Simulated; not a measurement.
**GeH7NO2Si: density, localisation and related maps**

```yaml
atoms:
  - { symbol: N, position_ang: [-1.1131, 1.5105, 0.5644] }
  - { symbol: Ge, position_ang: [-0.1803, -0.0585, 0.4159] }
  - { symbol: O, position_ang: [0.8689, 0.0127, 1.8673] }
  - { symbol: O, position_ang: [-1.3065, -1.4387, 0.5924] }
  - { symbol: Si, position_ang: [1.0156, -0.4859, -1.6140] }
  - { symbol: H, position_ang: [-0.7277, 2.1377, 1.2685] }
  - { symbol: H, position_ang: [-1.2941, 2.0264, -0.2932] }
  - { symbol: H, position_ang: [1.0788, -0.8677, 2.2073] }
  - { symbol: H, position_ang: [-2.0652, -1.1914, 1.1412] }
  - { symbol: H, position_ang: [2.0928, 0.5344, -1.7673] }
  - { symbol: H, position_ang: [0.0846, -0.3883, -2.7756] }
  - { symbol: H, position_ang: [1.6232, -1.8463, -1.5727] }
```

All numbers below come from RKS B3LYP-D4/def2-SVP.

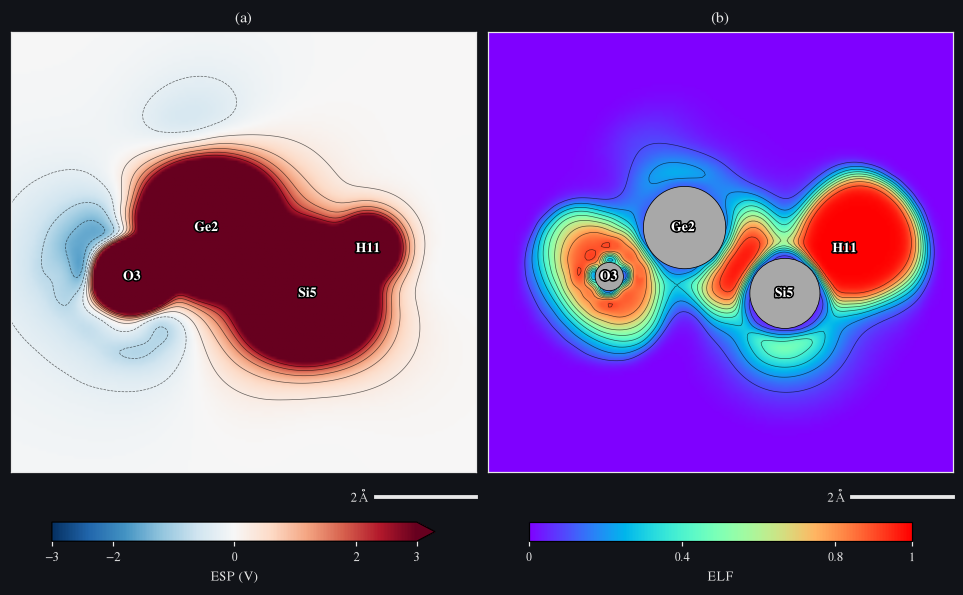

Figure 1. (a) molecular electrostatic potential; (b) electron localisation function on the plane of atoms O3, Ge2 and Si5. Grey discs cover the atomic cores in the ELF map.

Question: Read the bonding off the picture.

Answer: The section cuts through Ge, O, Si and H sites.
Ge–O (1.79 Å): the ELF peaks at about 0.85 in the valence shell of O, 0.6 Å from its nucleus, and is about 0.35 at the midpoint.
Si–Ge (2.39 Å): the ELF peaks at about 0.95 between the atoms: localised, covalent bonding.
Si–H (1.49 Å): the ELF climbs to about 1 towards the hydrogen, as it does in any bond to H.
The ELF also peaks beside O3, away from the bonds: lone-pair regions.
In this plane, outside the dense part of the molecule, the potential is most negative (−1.6 V) near O3.

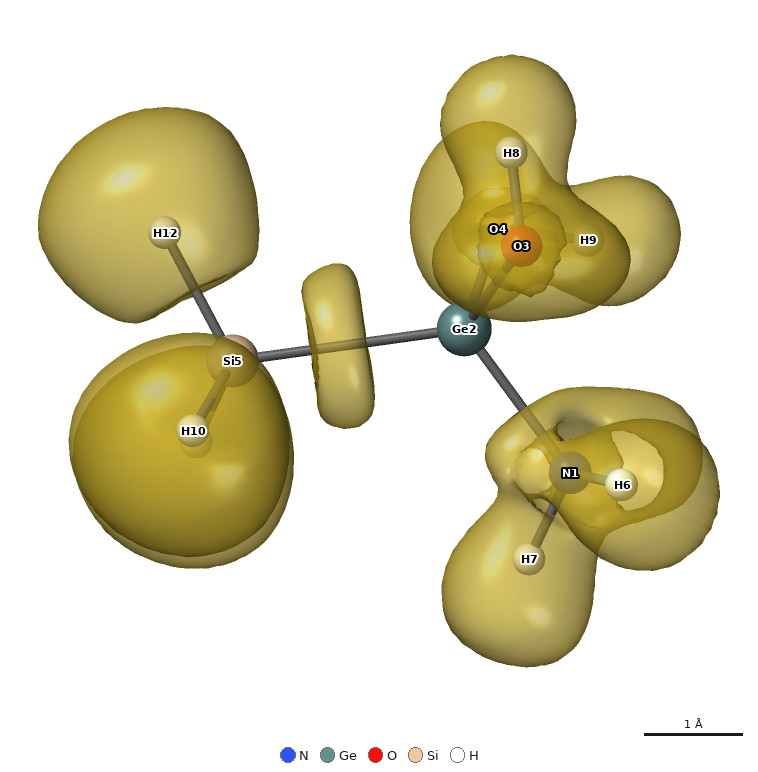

Figure 2. Isosurface of the ELF at 0.75 (yellow), seen across its widest extent. Core shells and regions of very low density are left out.

Question: Describe the localisation domains.

Answer: At this value the surface marks out one region between bonded Ge–Si atoms (shared pairs), three regions around hydrogen nuclei, one joined region spread over several atoms (H, N), in which their bonds and any lone pairs are merged and two joined regions spread over several atoms (H, O), in which their bonds and any lone pairs are merged.


 Ge–N (1.83 Å): the ELF peaks at about 0.90 in the valence shell of N, 0.6 Å from its nucleus, and is about 0.50 at the midpoint.

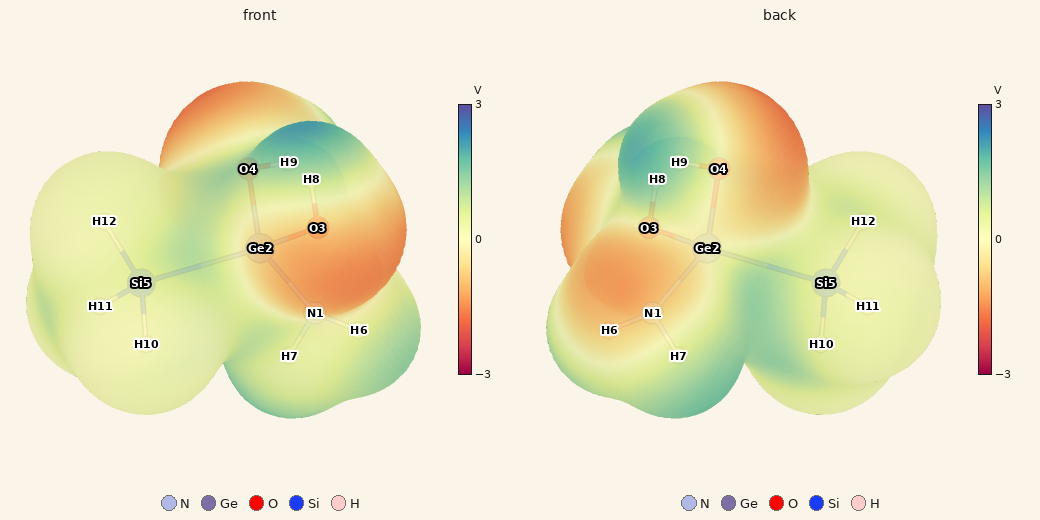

Figure 3. The electrostatic potential painted on the density surface at 0.002 e/bohr³, seen from the front and from behind; red is negative and blue positive.

Question: Where is the surface potential most negative and most positive?

Answer: The most negative region (about −1.6 V, or −37 kcal/mol for a unit charge) lies over O4, the most positive (about +2.0 V, or +46 kcal/mol for a unit charge) over H8. O4 is a likely acceptor of a hydrogen bond.

The B3LYP-D4/def2-SVP relaxation behind this (12 atoms in its input) needed 49 s of wall time on 2 threads of AMD EPYC 9R14 (Zen 4), with a peak memory of 0.35 GiB. Command: `dft run input.yaml --threads 2 --pin off --max-ram 3072MiB --backend cpu --events-out ev --progress --plain --runs-dir out`. The host was shared, so the time is rough. The program was a development build.
